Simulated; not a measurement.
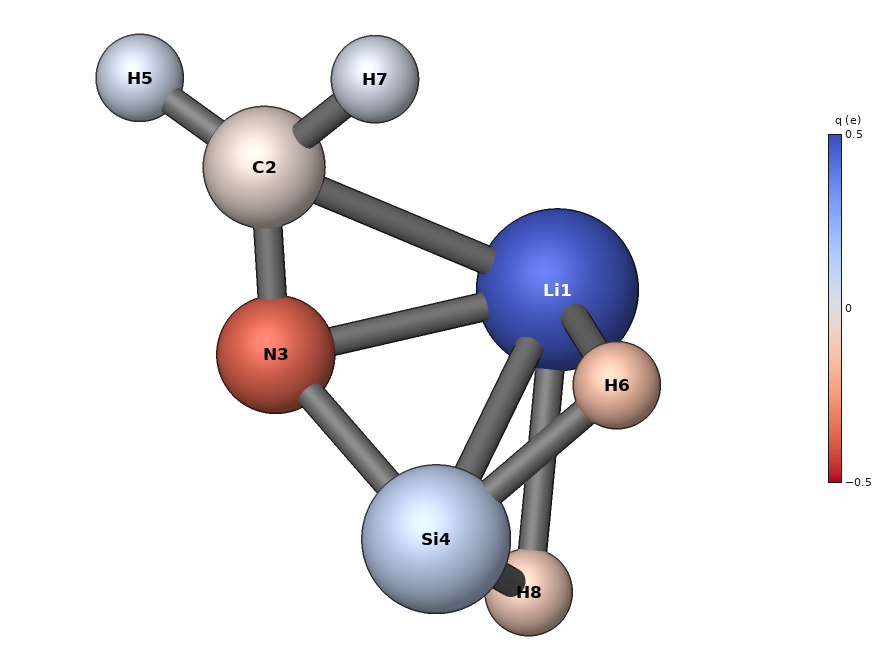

Atoms are coloured by their Mulliken charges. Computed geometry: PBE-D4/def2-SVP optimisation. No frequency run is at hand to confirm it as a minimum. Level of theory: RKS PBE-D4/def2-SVP.

List the Mulliken charges.

| atom | value (e) |
| --- | --- |
| Li1 | 0.46 |
| C2 | −0.04 |
| N3 | −0.37 |
| Si4 | 0.09 |
| H5 | 0.05 |
| H6 | −0.14 |
| H7 | 0.04 |
| H8 | −0.10 |

Mulliken values depend strongly on the basis set and can even reverse the polarity of a bond.

The run behind this (8 atoms in its input) took 58 s of wall time on 2 threads of Arm Neoverse V1. The host was shared, and the program was a development build.
